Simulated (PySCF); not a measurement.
**CH5BrGeS: excited-state calculation**

System: CH5BrGeS.
Method: TDA PBE0/aug-cc-pVDZ, vertical, gas phase, core orbitals frozen in the response (PySCF 2.14.0).

The geometry comes from this level: GFN2-xTB. It belongs to a series of runs on one base structure; here: PBE0/aug-cc-pVDZ; 12 states, TDA.

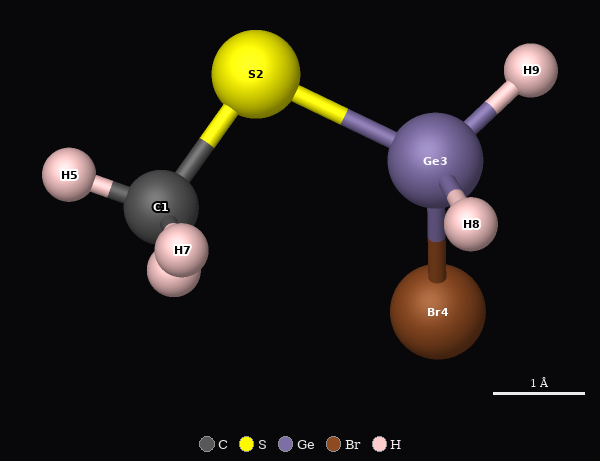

Figure 1. The input geometry (ball-and-stick view, seen at an oblique angle; atoms are numbered from 1 in the order of the input). Sticks mark near contacts. Bond lengths as drawn: Br–Ge 2.30 Å, C–H 1.08 to 1.09 Å, C–S 1.83 Å, Ge–H 1.51 to 1.52 Å and Ge–S 2.21 Å.

Input
```
{"job": {"kind": "uv", "xc": "PBE0", "basis": "aug-cc-pVDZ", "nstates": 12, "ntriplets": 2, "tda": true}, "charge": 0, "multiplicity": 1}
C      1.576046     0.006979     0.176574
S      0.455150    -1.186985    -0.637267
Ge    -1.497348    -0.262042    -0.161804
Br    -1.525531     1.943785    -0.795436
H      2.581763    -0.334451    -0.044462
H      1.428035     1.003904    -0.232652
H      1.412722     0.001634     1.250991
H     -1.803014    -0.213648     1.329247
H     -2.614261    -0.953182    -0.910371
```

The first line tells a small driver script what to run in PySCF; the rest is the geometry in Å.

Machine: 1 CPU thread, shared host.

Run as:
```bash
OMP_NUM_THREADS=1 python <driver script> task.json out
```

What the program printed
```
coarse grid: 38608 points
cycle   1  E = -5089.6987542038  dE = -1.387e+00  |g| = 3.203e-01  |ddm| = 5.660e+00
cycle   2  E = -5089.6846477201  dE =  1.411e-02  |g| = 3.821e-01  |ddm| = 1.891e+00
cycle   3  E = -5089.7289089648  dE = -4.426e-02  |g| = 3.829e-02  |ddm| = 1.023e+00
cycle   4  E = -5089.7293899758  dE = -4.810e-04  |g| = 9.537e-03  |ddm| = 8.985e-02
cycle   5  E = -5089.7294182606  dE = -2.828e-05  |g| = 2.850e-03  |ddm| = 2.197e-02
cycle   6  E = -5089.7294202943  dE = -2.034e-06  |g| = 9.101e-04  |ddm| = 7.091e-03
final grid: 75928 points
cycle   7  E = -5089.7293650271  dE =  1.458e-07  |g| = 1.221e-03  |ddm| = 5.754e-03
cycle   8  E = -5089.7293646874  dE =  3.398e-07  |g| = 1.640e-03  |ddm| = 4.960e-03
cycle   9  E = -5089.7293654490  dE = -7.617e-07  |g| = 4.757e-05  |ddm| = 2.819e-03
cycle  10  E = -5089.7293654499  dE = -8.249e-10  |g| = 7.053e-06  |ddm| = 1.139e-04
```

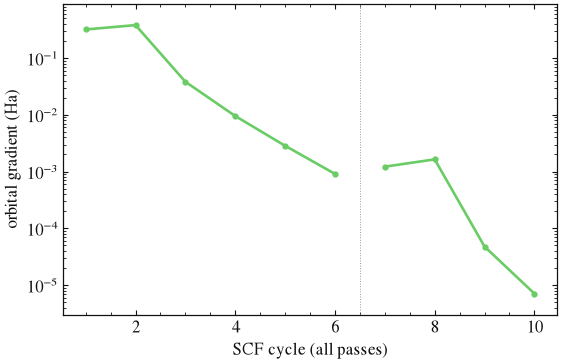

Figure 2. Convergence of the self-consistent field: orbital gradient against the SCF cycle. The dotted line marks the change from a coarse to the final integration grid. The first 6 cycles use a coarse grid, the final grid takes over at cycle 7, and the field converges after 10 cycles in all.

```
converged SCF energy = -5089.7293654499

Static polarisability (au): isotropic 86.681, principal 71.601 86.479 101.963

Singlet excitations
state   eV       nm        f      main configurations
  1   4.9478    250.6   0.01781   H->L 0.94
  2   5.7847    214.3   0.00989   H->L+1 0.58, H->L+2 0.30
  3   5.9865    207.1   0.01627   H-1->L 0.51, H-2->L 0.21, H->L+1 0.13
  4   6.0074    206.4   0.00577   H->L+2 0.54, H->L+1 0.20, H-1->L 0.11
  5   6.0972    203.3   0.03510   H-2->L 0.62, H-1->L 0.23
  6   6.3754    194.5   0.02945   H->L+3 0.75
  7   6.8692    180.5   0.00934   H->L+4 0.73, H->L+5 0.11
  8   6.8991    179.7   0.00384   H-1->L+1 0.70, H-1->L+2 0.09
  9   6.9720    177.8   0.01575   H->L+5 0.65, H->L+4 0.10, H-2->L+1 0.08
 10   7.0085    176.9   0.00134   H-2->L+1 0.57, H-3->L 0.17
 11   7.1533    173.3   0.00757   H-1->L+2 0.76, H-1->L+1 0.11
 12   7.2131    171.9   0.01250   H->L+6 0.30, H->L+7 0.21, H-3->L 0.19

Triplet excitations (Tamm-Dancoff, eV): 4.5204 5.2722
```

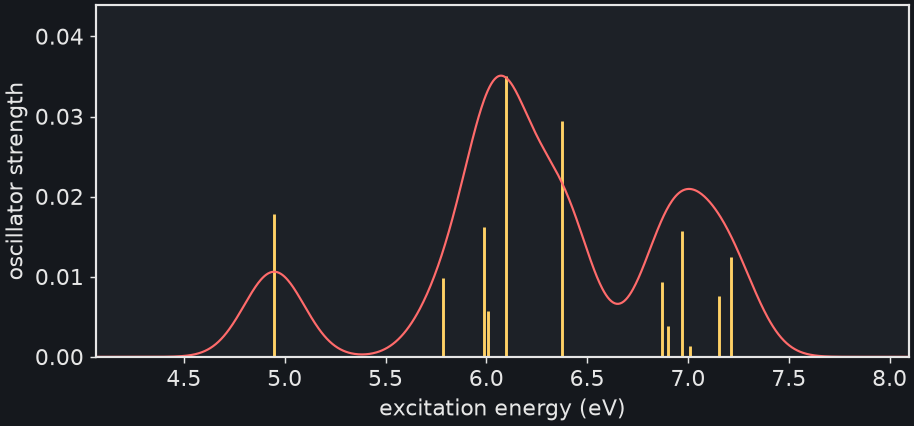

Figure 3. Computed excitations as sticks (degenerate states added up, dark ones marked on the axis), with a Gaussian envelope of 0.35 eV full width at half maximum, scaled to the tallest. Of the 12 states the lowest lies at 4.95 eV (f = 0.018); the strongest line is at 6.10 eV, or 203 nm (f = 0.035).

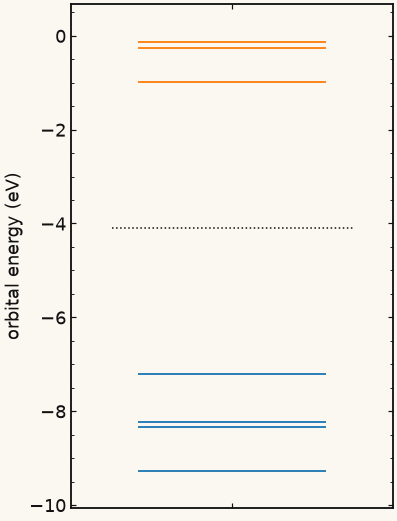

Figure 4. Orbital energies near the frontier; the dotted line parts filled from empty levels, and levels within 0.02 eV of each other stand side by side. Highest filled −7.21 eV, lowest empty −0.98 eV, 6.23 eV apart.

Summary

| quantity | value |
| --- | --- |
| outcome | converged |
| total energy | −5089.729365 hartree |
| HOMO | −7.21 eV |
| LUMO | −0.98 eV |
| dipole moment | 1.51 D |
| mean polarisability | 86.68 a.u. |
| lowest singlet excitation | 4.95 eV |
| wall time | 29 s |
| peak memory | 0.74 GiB |

Settings noted for this run: PBE0/aug-cc-pVDZ; 12 states, TDA. Spin–orbit coupling is left out, which matters for the heavy atoms.

Hardware used: one thread of Arm Neoverse N1. The machine was shared with other jobs.
